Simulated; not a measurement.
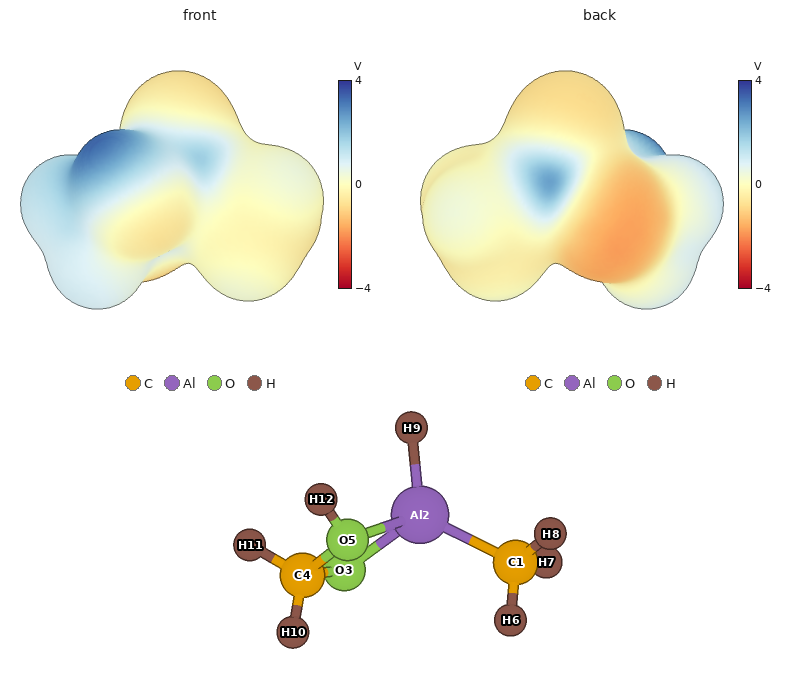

Figure 1: C2H7AlO2. The molecular electrostatic potential painted on the density surface at 0.002 e/bohr³, seen from the front and from behind; red is negative and blue positive. The bare structure is drawn below in the same view.

Theory: RKS PBE0/cc-pVDZ.

| atom | x (Å) | y (Å) | z (Å) |
| --- | --- | --- | --- |
| C | -1.6168 | -0.9902 | 0.5341 |
| Al | 0.1223 | -0.1621 | 0.8841 |
| O | 1.5760 | -0.8332 | -0.0002 |
| C | 1.8360 | 0.1998 | -0.8262 |
| O | 0.7055 | 1.1554 | -0.5893 |
| H | -1.7278 | -1.2949 | -0.5197 |
| H | -1.7518 | -1.8955 | 1.1527 |
| H | -2.4489 | -0.3092 | 0.7840 |
| H | 0.4428 | 0.6253 | 2.2432 |
| H | 1.7904 | -0.0568 | -1.9011 |
| H | 2.7739 | 0.7518 | -0.6061 |
| H | 1.0424 | 2.0162 | -0.3034 |

**Where is the surface potential most negative and most positive?**

The most negative region (about −1.7 V) lies over O3, the most positive (about +3.3 V) over H12. O3 is a likely acceptor of a hydrogen bond.

The PBE0/cc-pVDZ relaxation behind this (12 atoms in its input) needed 95 s (wall time) on 2 threads of AMD EPYC 7B13 (Zen 3), with a peak memory of 0.25 GiB. The host was shared, so the time is rough. The program was a development build.
